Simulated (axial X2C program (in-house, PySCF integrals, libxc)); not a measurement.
**Relativistic diatomic calculation, with input and output: LrAl⁺**

- system: LrAl⁺. The reference is closed-shell LrAl; the roots are the vertical energies to take an electron from it, which leaves states of LrAl⁺. The distance is the PBE0 minimum at charge 0.
- method: EOM-IP-CCSD, two-component X2C with atomic mean-field Coulomb and Gaunt terms, Lr dyall-cv3z, Al dyall-v3z (cores contracted) (axial X2C program (in-house, PySCF integrals, libxc))

Input file:
```
{"zs": [103, 13], "q": 1, "bas": ["dyall-cv3z", "dyall-v3z"], "r0": 2.87, "eom": "ip", "rq": 0, "thr": -1.0, "nmax": 95, "grid": [1, 0.96, 1.045, 0.92, 1.09, 1.15]}
```

The line is the task of a batch: nuclear charges, charge, bases, a first guess of the distance and further settings. This report covers the levels named above. The log is that of the reference distance 2.811 Å.

The run was one of a batch that the task file lists, launched with:
```bash
python <driver script> task.json out
```

Output:
```
two-component X2C + atomic mean field  HF
basis functions 264  fitting functions 1297  grid points 5084
iter        total energy     max residual
   1     -37885.139650484     4.53e+00
   2     -37886.421474121     2.76e-02
   3     -37886.427871132     2.86e-02
   4     -37886.435634457     2.21e-03
   5     -37886.436064009     2.20e-03
   6     -37886.436259989     9.66e-04
   7     -37886.436391686     6.76e-04
   8     -37886.436519338     6.11e-04
   9     -37886.436586814     5.63e-04
  10     -37886.436619798     3.95e-04
  11     -37886.436639020     1.62e-04
  12     -37886.436642605     3.79e-05
  13     -37886.436642904     1.19e-05
  14     -37886.436642926     4.15e-06
  15     -37886.436642930     1.09e-06
  16     -37886.436642930     5.59e-07
converged
one-electron -51689.99092811  Coulomb 14210.94387340  exact exchange -613.52588702  xc functional 0.00000000  nuclear repulsion 252.06982761  atomic mean-field constant -45.93352881
correlated 20  virtual 318  natural virtual 82  E(MP2) -0.774291377  MP2 remainder -0.097491738
iter   CCSD correlation   residual
   1     -0.612849040   1.94e-01
   2     -0.638748892   8.83e-02
   3     -0.637278183   4.61e-02
   4     -0.637301826   2.42e-02
   5     -0.638189593   1.27e-02
   6     -0.638121586   6.31e-03
   7     -0.638057787   2.51e-03
   8     -0.638134120   1.39e-03
   9     -0.638083890   9.33e-04
  10     -0.638106053   6.20e-04
  11     -0.638098749   3.99e-04
  12     -0.638099562   2.70e-04
  13     -0.638101063   1.84e-04
  14     -0.638099894   1.19e-04
  15     -0.638100060   7.40e-05
  16     -0.638100272   3.90e-05
  17     -0.638099990   2.14e-05
  18     -0.638100009   1.24e-05
(T) -0.012968248088488324  T1 0.0209  D1 0.0588  max T2 0.141
EOM-IP-CCSD roots
2*Omega      energy/Eh   energy/eV  one-particle weight
    1       0.21490321      5.8478      0.943
    1       0.26741952      7.2769      0.865
    1       0.29182154      7.9409      0.023
    1       0.32278474      8.7834      0.000
    3       0.27929154      7.5999      0.000
    3       0.31910825      8.6834      0.000
    3       0.33214729      9.0382      0.000
    5       0.33344479      9.0735      0.000
```

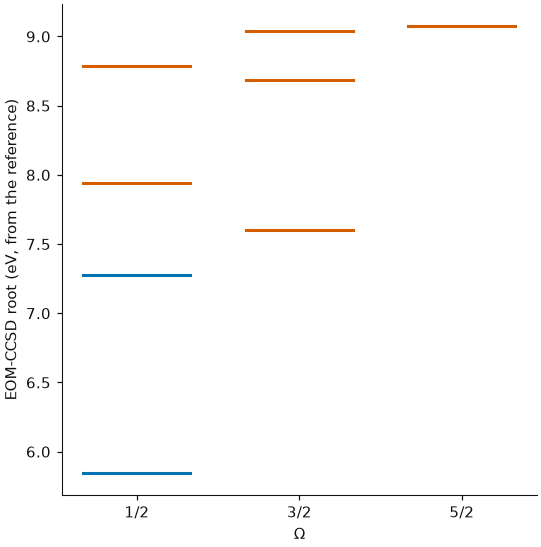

Fig. 1: EOM-CCSD roots by Ω at 2.81 Å; roots whose one-particle weight is under 0.8 have the second colour. The lowest has Ω = 1/2 and lies at 5.848 eV, with one-particle weight 0.94. 6 of the 8 roots are less well described at this level.

Summary:

```
                                                                                                          quantity                                                                 value
                                                                                                           outcome                                                             converged
                                                                                   HF energy of the reference LrAl                                                  −37886.43664 hartree
                                                                                  MP2 energy of the reference LrAl                                                  −37887.21093 hartree
CCSD energy of the reference LrAl (with the MP2 share of the virtual spinors left out of the coupled-cluster step)                                                  −37887.17223 hartree
                                                                              CCSD(T) energy of the reference LrAl                                                  −37887.18520 hartree
                                          T1 diagnostic (spinor form; for a closed shell √2 times the usual value)                                                                 0.021
                                                                                                          hardware  1 thread of Arm Neoverse N1, 60 GiB of memory available, shared host
                                                                                                         wall time                                                                  39 s
                                                                                                       peak memory                                                               1.2 GiB
```
